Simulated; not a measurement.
**Geometry relaxation, with input and output: F (part 1 of 2)**

- system: F (I4₁/amd, 2 atoms in the cell)
- method: DFT, PBE, PAW with the program's default frozen-core files, scalar-relativistic, no spin polarisation

Its volume is 0.65 times that of the source entry. It belongs to a series of runs on one base structure; here: shape and atoms relaxed at 0.65 of the volume. Figures and captions count atoms from 1; the log counts them from 0 in places.

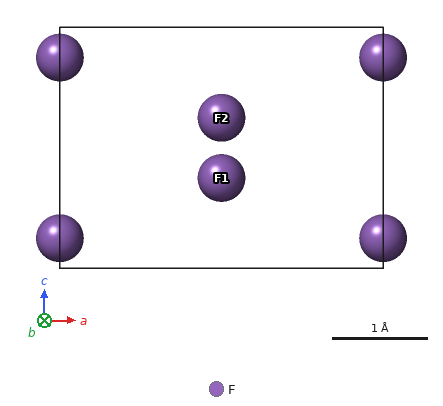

Fig. 1: The starting structure (ball-and-stick view of the cell 2 times as large as that of the calculation, set on its symmetry axes, along the b axis; atoms are numbered from 1 in the order of the input). An atom can appear more than once, as a periodic image.

### Input file
```yaml
crystal:
  lattice:
    - [-1.7010388222, 1.7010388222, 1.2678209249]
    - [1.7010388222, -1.7010388222, 1.2678209249]
    - [1.7010388222, 1.7010388222, -1.2678209249]
  atoms:
    - { symbol: F, position: [-0.375, -0.125, -0.25] }
    - { symbol: F, position: [0.375, 0.125, 0.25] }
kpoints:
  mp_grid: { grid: [17, 17, 17] }
scf:
  occupations: { method: fermi_dirac, width: 0.05 }
hamiltonian:
  xc: pbe
  pseudopotentials: { kind: paw }
output:
  forces: true
  stress: true
relax:
  f_tol: 0.005
  max_steps: 30
  cell: { stress_tol: 0.27, fix: [volume] }
```

Launched with:
```bash
dft run input.yaml --threads 1 --pin off --max-ram 2048MiB --backend cpu --events-out ev --progress --plain --runs-dir out
```

### Output
```
Engine: dft, aarch64-unknown-linux-gnu
Pseudopotentials: kind: paw
Pseudopotential: F, paw, valence charge 7, recommended cutoff 420 eV (normal), F.paw
Functional definition: PBE
  parameter kappa = 0.804
  parameter beta = 0.06672455060314922
  exchange = pbe_x(kappa = kappa, mu = beta*pi^2/3)
  correlation = pbe_c(beta = beta)
Crystal: 2 atoms, lattice volume = 14.674 Å³
Basis set: ecut = 420 eV, 285 PW (Γ), exchange–correlation on 40×40×40 points (8 copies of the dense FFT grid, shifted against one another)
Bands: 11, of which v1, the nominal top of the filled ones, is band 7 counted from 1 (6 counted from 0)
Symmetry: 16 space group operations
Space group: I41/amd (ITA 141), of the structure as read, at distance tolerance 2.4e-5 Å
k-points: 405 of 4913
Non-local potential: F, projectors of the file, l = 0: 2, l = 1: 2, l = 2: 1
PAW form: soft (Blöchl's): semilocal exchange-correlation on the pseudo side does not see the compensation charge
PAW one-centre angular grid: F, 110 points (default); XC on 64 Gauss nodes
Initial density: superposition of atomic densities (neutral atoms: chi_scale 0, normalization atom), corrected by the library's trained network
Initial wavefunctions: pseudopotential atomic-orbital guess
Functional: x = pbe(κ = 0.804, μ = 0.2195149727645171), c = pbe(β = 0.06672455060314922)
SCF iter   1: F=—  HF=-1608.405444 eV  |F-HF|=—  |Δ(HF+E_count)|=         —  Δρ=1.19e-2  dr2=4.69e-3  ethr=1.77e-3  ⟨swp⟩=4.9  Hψ=23172  notcnv=0
preconditioner: auto → none  [metal: Δε(μ)=0.001 eV  Ē_g=24.829 eV  σ=0.050 eV  W_gap=0.01  n_scr=4 (ndim 8)  ℏωp=36.3 eV  f_vac=0.000  D(μ)=3.37/eV (n_scr^D=70)  sad-step TF]
SCF iter   2: F=—  HF=-1608.405202 eV  |F-HF|=—  |Δ(HF+E_count)|=   2.42e-4  Δρ=5.86e-3  dr2=1.25e-3  ethr=3.35e-5  ⟨swp⟩=1.0  Hψ=7730  notcnv=0
SCF iter   3: F=—  HF=-1608.405438 eV  |F-HF|=—  |Δ(HF+E_count)|=   2.36e-4  Δρ=8.96e-4  dr2=4.67e-5  ethr=8.96e-6  ⟨swp⟩=2.0  Hψ=7074  notcnv=0
SCF iter   4: F=—  HF=-1608.405417 eV  |F-HF|=—  |Δ(HF+E_count)|=   2.08e-5  Δρ=2.37e-4  dr2=2.19e-6  ethr=3.34e-7  ⟨swp⟩=2.4  Hψ=7028  notcnv=0
SCF iter   5: F=—  HF=-1608.405419 eV  |F-HF|=—  |Δ(HF+E_count)|=   2.25e-6  Δρ=5.36e-5  dr2=1.38e-7  ethr=1.56e-8  ⟨swp⟩=2.8  Hψ=7793  notcnv=0
SCF iter   6: F=-1608.405419 eV  HF=-1608.405419 eV  |F-HF|=2.12e-9  |Δ(HF+E_count)|=   3.87e-8  Δρ=7.41e-6  dr2=2.70e-9  ethr=7.14e-10  ⟨swp⟩=4.0  Hψ=13228  notcnv=0
SCF 1 converged in 6 iterations: F = -1608.405419 eV  dr2 = 2.70e-9
  greatest PAW one-centre occupation: 0.954 electrons in one spin orbital (limit 2), on the F atom at site 1 (counted from 0), in its partial waves of l = 0
relax step   1: F+E_penalty+E_count = -1608.40541898 eV  Δ(F+E_penalty+E_count) = +0.000e0 eV  max|allowed force component| = 1.301e-18 eV/Å  Δτ_max = 0.0000 Å  P = +73.124 GPa  Ω = 14.674 Å³  fix = [volume]  reactions: volume +73.124 GPa  (6 SCF iters, dr2 threshold 1.00e-7 eV, accepted)
Basis set: ecut = 420 eV, 277 PW (Γ), exchange–correlation on 40×40×40 points (8 copies of the dense FFT grid, shifted against one another)
Initial density: handed on by an earlier stage of this run
Initial wavefunctions: those handed on with the density
iter 1 solved again at ethr=6.08e-5 eV; its pass at ethr=3.10e-3 eV (dr2=8.52e-3 eV) is discarded
SCF iter   1: F=—  HF=-1608.606308 eV  |F-HF|=—  |Δ(HF+E_count)|=         —  Δρ=1.46e-2  dr2=8.43e-3  ethr=6.08e-5  ⟨swp⟩=1.0  Hψ=34329  notcnv=0
preconditioner: auto → none  [metal: Δε(μ)=0.004 eV  Ē_g=24.827 eV  σ=0.050 eV  W_gap=0.02  n_scr=4 (ndim 8)  ℏωp=36.3 eV  f_vac=0.000  D(μ)=3.29/eV (n_scr^D=70)]
SCF iter   2: F=—  HF=-1608.603493 eV  |F-HF|=—  |Δ(HF+E_count)|=   2.82e-3  Δρ=4.98e-3  dr2=6.58e-4  ethr=6.02e-5  ⟨swp⟩=2.8  Hψ=8275  notcnv=0
SCF iter   3: F=—  HF=-1608.603401 eV  |F-HF|=—  |Δ(HF+E_count)|=   9.20e-5  Δρ=8.80e-4  dr2=1.35e-5  ethr=4.70e-6  ⟨swp⟩=2.0  Hψ=7293  notcnv=0
SCF iter   4: F=—  HF=-1608.603410 eV  |F-HF|=—  |Δ(HF+E_count)|=   9.17e-6  Δρ=1.31e-4  dr2=3.05e-7  ethr=9.64e-8  ⟨swp⟩=1.2  Hψ=4862  notcnv=0
iter 5 did not close the SCF: its close was put off for the readings that it lacked (scf_convergence_deferred on its scf_iter line)
SCF iter   5: F=-1608.603411 eV  HF=-1608.603411 eV  |F-HF|=1.30e-10  |Δ(HF+E_count)|=   4.40e-7  Δρ=3.60e-6  dr2=4.49e-10  ethr=2.18e-9  ⟨swp⟩=2.0  Hψ=7332  notcnv=0
SCF iter   6: F=-1608.603411 eV  HF=-1608.603411 eV  |F-HF|=2.73e-12  |Δ(HF+E_count)|=  1.89e-10  Δρ=3.18e-7  dr2=1.82e-12  ethr=3.21e-12  ⟨swp⟩=1.0  Hψ=13597  notcnv=0
SCF 2 converged in 6 iterations: F = -1608.603411 eV  dr2 = 1.82e-12
  greatest PAW one-centre occupation: 0.953 electrons in one spin orbital (limit 2), on the F atom at site 1 (counted from 0), in its partial waves of l = 0
relax step   2: F+E_penalty+E_count = -1608.60341066 eV  Δ(F+E_penalty+E_count) = -1.980e-1 eV  max|allowed force component| = 3.469e-18 eV/Å  Δτ_max = 0.0000 Å  P = +64.127 GPa  Ω = 14.674 Å³  energy of the carried Pulay correction = +2.300e-3 eV  fix = [volume]  reactions: volume +64.127 GPa  (6 SCF iters, dr2 threshold 2.00e-7 eV, accepted)
Basis set: ecut = 420 eV, 283 PW (Γ), exchange–correlation on 40×40×40 points (8 copies of the dense FFT grid, shifted against one another)
iter 1 solved again at ethr=5.31e-5 eV; its pass at ethr=3.10e-3 eV (dr2=7.44e-3 eV) is discarded
SCF iter   1: F=—  HF=-1608.696843 eV  |F-HF|=—  |Δ(HF+E_count)|=         —  Δρ=1.33e-2  dr2=7.12e-3  ethr=5.31e-5  ⟨swp⟩=1.6  Hψ=35507  notcnv=0
preconditioner: auto → none  [metal: Δε(μ)=0.003 eV  Ē_g=24.870 eV  σ=0.050 eV  W_gap=0.02  n_scr=4 (ndim 8)  ℏωp=36.3 eV  f_vac=0.000  D(μ)=3.09/eV (n_scr^D=62)]
SCF iter   2: F=—  HF=-1608.694615 eV  |F-HF|=—  |Δ(HF+E_count)|=   2.23e-3  Δρ=4.38e-3  dr2=4.55e-4  ethr=5.09e-5  ⟨swp⟩=2.4  Hψ=8090  notcnv=0
SCF iter   3: F=—  HF=-1608.694658 eV  |F-HF|=—  |Δ(HF+E_count)|=   4.34e-5  Δρ=1.03e-3  dr2=1.66e-5  ethr=3.25e-6  ⟨swp⟩=2.2  Hψ=7386  notcnv=0
SCF iter   4: F=—  HF=-1608.694677 eV  |F-HF|=—  |Δ(HF+E_count)|=   1.89e-5  Δρ=1.15e-4  dr2=2.34e-7  ethr=1.18e-7  ⟨swp⟩=1.8  Hψ=5957  notcnv=0
iter 5 did not close the SCF: its close was put off for the readings that it lacked (scf_convergence_deferred on its scf_iter line)
SCF iter   5: F=-1608.694677 eV  HF=-1608.694677 eV  |F-HF|=5.12e-11  |Δ(HF+E_count)|=   3.40e-7  Δρ=4.92e-6  dr2=8.28e-10  ethr=1.67e-9  ⟨swp⟩=2.0  Hψ=7375  notcnv=0
SCF iter   6: F=-1608.694677 eV  HF=-1608.694677 eV  |F-HF|=1.14e-11  |Δ(HF+E_count)|=  1.75e-10  Δρ=5.08e-7  dr2=6.05e-12  ethr=5.91e-12  ⟨swp⟩=1.0  Hψ=13061  notcnv=0
SCF 3 converged in 6 iterations: F = -1608.694677 eV  dr2 = 6.05e-12
  greatest PAW one-centre occupation: 0.952 electrons in one spin orbital (limit 2), on the F atom at site 1 (counted from 0), in its partial waves of l = 0
relax step   3: F+E_penalty+E_count = -1608.69467715 eV  Δ(F+E_penalty+E_count) = -9.127e-2 eV  max|allowed force component| = 5.204e-18 eV/Å  Δτ_max = 0.0000 Å  P = +56.272 GPa  Ω = 14.674 Å³  energy of the carried Pulay correction = +4.591e-3 eV  fix = [volume]  reactions: volume +56.272 GPa  (6 SCF iters, dr2 threshold 2.00e-7 eV, accepted)
Basis set: ecut = 420 eV, 299 PW (Γ), exchange–correlation on 40×40×40 points (8 copies of the dense FFT grid, shifted against one another)
iter 1 solved again at ethr=1.17e-6 eV; its pass at ethr=3.10e-3 eV (dr2=1.63e-4 eV) is discarded
SCF iter   1: F=—  HF=-1608.696705 eV  |F-HF|=—  |Δ(HF+E_count)|=         —  Δρ=1.86e-3  dr2=1.43e-4  ethr=1.17e-6  ⟨swp⟩=2.3  Hψ=34327  notcnv=0
preconditioner: auto → none  [metal: Δε(μ)=0.010 eV  Ē_g=24.915 eV  σ=0.050 eV  W_gap=0.05  n_scr=4 (ndim 8)  ℏωp=36.3 eV  f_vac=0.000  D(μ)=3.11/eV (n_scr^D=62)]
SCF iter   2: F=—  HF=-1608.696664 eV  |F-HF|=—  |Δ(HF+E_count)|=   4.09e-5  Δρ=6.02e-4  dr2=7.45e-6  ethr=1.02e-6  ⟨swp⟩=2.3  Hψ=6730  notcnv=0
SCF iter   3: F=—  HF=-1608.696668 eV  |F-HF|=—  |Δ(HF+E_count)|=   3.50e-6  Δρ=1.83e-4  dr2=4.88e-7  ethr=5.32e-8  ⟨swp⟩=2.5  Hψ=7559  notcnv=0
iter 4 did not close the SCF: its close was put off for the readings that it lacked (scf_convergence_deferred on its scf_iter line)
SCF iter   4: F=-1608.696669 eV  HF=-1608.696669 eV  |F-HF|=3.97e-10  |Δ(HF+E_count)|=   6.76e-7  Δρ=7.28e-6  dr2=1.84e-9  ethr=3.49e-9  ⟨swp⟩=2.0  Hψ=6567  notcnv=0
iter 5 did not close the SCF: its close was put off for the readings that it lacked (scf_convergence_deferred on its scf_iter line)
SCF iter   5: F=-1608.696669 eV  HF=-1608.696669 eV  |F-HF|=1.02e-11  |Δ(HF+E_count)|=  9.38e-10  Δρ=6.18e-7  dr2=7.04e-12  ethr=1.32e-11  ⟨swp⟩=2.1  Hψ=6804  notcnv=0
SCF iter   6: F=-1608.696669 eV  HF=-1608.696669 eV  |F-HF|=4.55e-13  |Δ(HF+E_count)|=  1.57e-11  Δρ=8.22e-8  dr2=3.58e-13  ethr=1.00e-12  ⟨swp⟩=1.0  Hψ=10530  notcnv=0
SCF 4 converged in 6 iterations: F = -1608.696669 eV  dr2 = 3.58e-13
relax step   4: F+E_penalty+E_count = -1608.69666860 eV  Δ(F+E_penalty+E_count) = -1.991e-3 eV  max|allowed force component| = 1.388e-17 eV/Å  Δτ_max = 0.0000 Å  P = +55.224 GPa  Ω = 14.674 Å³  energy of the carried Pulay correction = +4.948e-3 eV  fix = [volume]  reactions: volume +55.224 GPa  (6 SCF iters, dr2 threshold 2.00e-7 eV, accepted)
Initial wavefunctions: pseudopotential atomic-orbital guess (no wavefunctions were taken with the density)
iter 1 solved again at ethr=1.16e-6 eV; its pass at ethr=3.10e-3 eV (dr2=1.63e-4 eV) is discarded
SCF iter   1: F=—  HF=-1608.711557 eV  |F-HF|=—  |Δ(HF+E_count)|=         —  Δρ=1.81e-3  dr2=6.12e-5  ethr=1.16e-6  ⟨swp⟩=2.2  Hψ=33339  notcnv=0
preconditioner: auto → none  [metal: Δε(μ)=0.010 eV  Ē_g=24.921 eV  σ=0.050 eV  W_gap=0.05  n_scr=4 (ndim 8)  ℏωp=36.3 eV  f_vac=0.000  D(μ)=3.10/eV (n_scr^D=62)]
SCF iter   2: F=—  HF=-1608.711948 eV  |F-HF|=—  |Δ(HF+E_count)|=   3.91e-4  Δρ=7.81e-4  dr2=8.43e-6  ethr=4.37e-7  ⟨swp⟩=2.1  Hψ=7297  notcnv=0
SCF iter   3: F=—  HF=-1608.712083 eV  |F-HF|=—  |Δ(HF+E_count)|=   1.35e-4  Δρ=1.50e-4  dr2=2.59e-7  ethr=6.02e-8  ⟨swp⟩=2.9  Hψ=7767  notcnv=0
SCF iter   4: F=—  HF=-1608.712088 eV  |F-HF|=—  |Δ(HF+E_count)|=   5.64e-6  Δρ=1.16e-5  dr2=3.72e-9  ethr=1.85e-9  ⟨swp⟩=2.0  Hψ=7272  notcnv=0
iter 5 did not close the SCF: its close was put off for the readings that it lacked (scf_convergence_deferred on its scf_iter line)
SCF iter   5: F=-1608.712088 eV  HF=-1608.712088 eV  |F-HF|=1.93e-10  |Δ(HF+E_count)|=   9.36e-9  Δρ=9.31e-7  dr2=2.79e-11  ethr=2.66e-11  ⟨swp⟩=2.0  Hψ=7270  notcnv=0
SCF iter   6: F=-1608.712088 eV  HF=-1608.712088 eV  |F-HF|=4.55e-13  |Δ(HF+E_count)|=  1.98e-10  Δρ=1.95e-8  dr2=2.02e-14  ethr=1.00e-12  ⟨swp⟩=1.9  Hψ=13647  notcnv=0
SCF 5 converged in 6 iterations: F = -1608.712088 eV  dr2 = 2.02e-14
relax step   5: F+E_penalty+E_count = -1608.71208833 eV  Δ(F+E_penalty+E_count) = -1.542e-2 eV  max|allowed force component| = 1.388e-17 eV/Å  Δτ_max = 0.0000 Å  P = +56.945 GPa  Ω = 14.674 Å³  fix = [volume]  reactions: volume +56.945 GPa  stress off target by 2.69e0 GPa on what of the cell is left free  SCF on the basis re-selected at this cell (its energy is not comparable with the rows above)  (6 SCF iters)
basis re-selected at this cell: Δ(F+E_penalty+E_count) = -1.542e-2 eV, ΔP = +1.721 GPa vs the last step (what re-selecting the basis moved, of the pressure what is left beyond the Pulay correction that the steps carried, after the strain that the cell walked since its last selection, with what the two solves' SCF thresholds leave and, on support functions, any second-order correction that the steps lacked; it is no measure of the basis error at this ecutwfc). This SCF's stress stands 2.69e0 GPa from its target on what of the cell is left free (relax.cell.stress_tol is 2.70e-1 GPa) and its largest allowed force component is 1.39e-17 eV/Å (relax.f_tol is 5.00e-3 eV/Å): not within both, so this SCF does not close the relaxation
Basis set: ecut = 420 eV, 303 PW (Γ), exchange–correlation on 40×40×40 points (8 copies of the dense FFT grid, shifted against one another)
iter 1 solved again at ethr=5.81e-7 eV; its pass at ethr=3.10e-3 eV (dr2=8.14e-5 eV) is discarded
SCF iter   1: F=—  HF=-1608.713677 eV  |F-HF|=—  |Δ(HF+E_count)|=         —  Δρ=1.33e-3  dr2=7.47e-5  ethr=5.81e-7  ⟨swp⟩=1.5  Hψ=32440  notcnv=0
preconditioner: auto → none  [metal: Δε(μ)=0.004 eV  Ē_g=24.958 eV  σ=0.050 eV  W_gap=0.02  n_scr=4 (ndim 8)  ℏωp=36.3 eV  f_vac=0.000  D(μ)=3.09/eV (n_scr^D=62)]
SCF iter   2: F=—  HF=-1608.713656 eV  |F-HF|=—  |Δ(HF+E_count)|=   2.09e-5  Δρ=4.41e-4  dr2=3.92e-6  ethr=5.33e-7  ⟨swp⟩=2.3  Hψ=6627  notcnv=0
SCF iter   3: F=—  HF=-1608.713658 eV  |F-HF|=—  |Δ(HF+E_count)|=   2.41e-6  Δρ=1.43e-4  dr2=2.99e-7  ethr=2.80e-8  ⟨swp⟩=2.0  Hψ=6898  notcnv=0
iter 4 did not close the SCF: its close was put off for the readings that it lacked (scf_convergence_deferred on its scf_iter line)
SCF iter   4: F=-1608.713659 eV  HF=-1608.713659 eV  |F-HF|=1.86e-10  |Δ(HF+E_count)|=   4.35e-7  Δρ=1.62e-6  dr2=9.18e-11  ethr=2.14e-9  ⟨swp⟩=2.0  Hψ=6879  notcnv=0
iter 5 did not close the SCF: its close was put off for the readings that it lacked (scf_convergence_deferred on its scf_iter line)
SCF iter   5: F=-1608.713659 eV  HF=-1608.713659 eV  |F-HF|=8.87e-12  |Δ(HF+E_count)|=  2.12e-10  Δρ=4.08e-7  dr2=3.26e-12  ethr=1.00e-12  ⟨swp⟩=2.3  Hψ=7051  notcnv=0
SCF iter   6: F=-1608.713659 eV  HF=-1608.713659 eV  |F-HF|=6.82e-13  |Δ(HF+E_count)|=  8.87e-12  Δρ=1.49e-8  dr2=4.03e-15  ethr=1.00e-12  ⟨swp⟩=1.0  Hψ=10530  notcnv=0
SCF 6 converged in 6 iterations: F = -1608.713659 eV  dr2 = 4.03e-15
relax step   6: F+E_penalty+E_count = -1608.71365880 eV  Δ(F+E_penalty+E_count) = -1.570e-3 eV  max|allowed force component| = 0.000e0 eV/Å  Δτ_max = 0.0000 Å  P = +56.424 GPa  Ω = 14.674 Å³  energy of the carried Pulay correction = +3.490e-4 eV  fix = [volume]  reactions: volume +56.424 GPa  (6 SCF iters, dr2 threshold 2.00e-7 eV, accepted)
iter 1 solved again at ethr=3.01e-7 eV; its pass at ethr=3.10e-3 eV (dr2=4.22e-5 eV) is discarded
```

Cost: the run behind this (2 atoms in its input) needed 29 s (wall time) on one thread of Arm Neoverse V2, with a peak memory of 0.33 GiB. The host was shared, so the time is rough. The program was a development build.
